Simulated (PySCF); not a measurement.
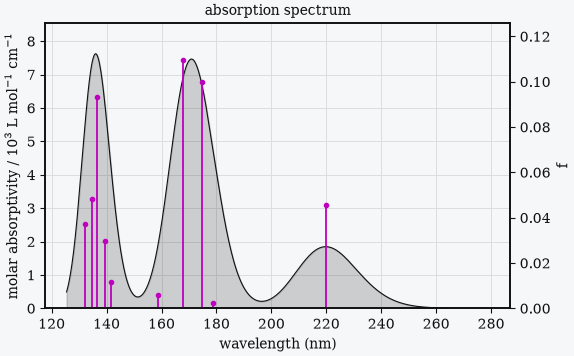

Vertical TDDFT excitations, CAM-B3LYP/def2-SVPD in PySCF, at a PBE0-D3(BJ)/def2-SVP geometry (no frequency check), gas phase. The lowest 10 singlet states are shown; each is broadened by a Gaussian of 1/e half-width 0.40 eV. Sticks give oscillator strengths (right axis).

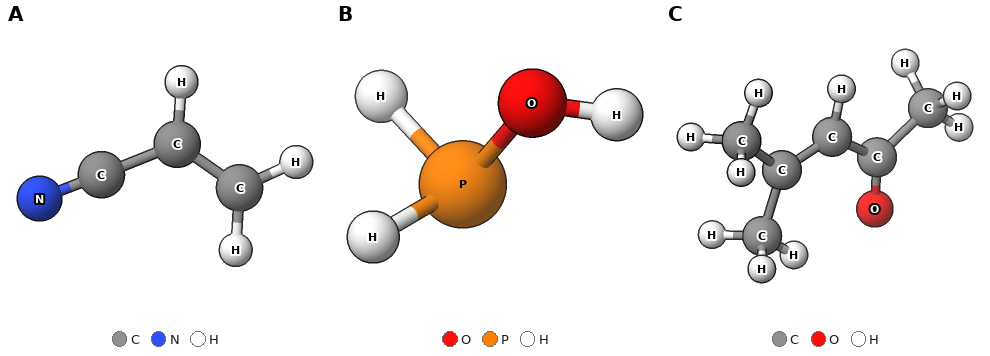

Which molecule gives this spectrum? The candidates are drawn in the second picture.

Structure B, PH₃O (trivalent P–OH tautomer), SMILES OP. Its lowest singlet lies at 5.64 eV (f = 0.046) and the brightest of those computed is S4 at 7.39 eV (168 nm), f = 0.109, mainly HOMO → LUMO+2 (95 %).

Known limits of this run: states above the negative HOMO energy depend on the basis; core orbitals are frozen in the response.

Cost: 3 timed runs behind this (TDDFT CAM-B3LYP/def2-SVPD; inputs of 5 to 17 atoms) took 6.5 s to 5.1 min of wall time each, on one thread of Arm Neoverse N1 (where recorded). Some hosts were shared with other jobs.
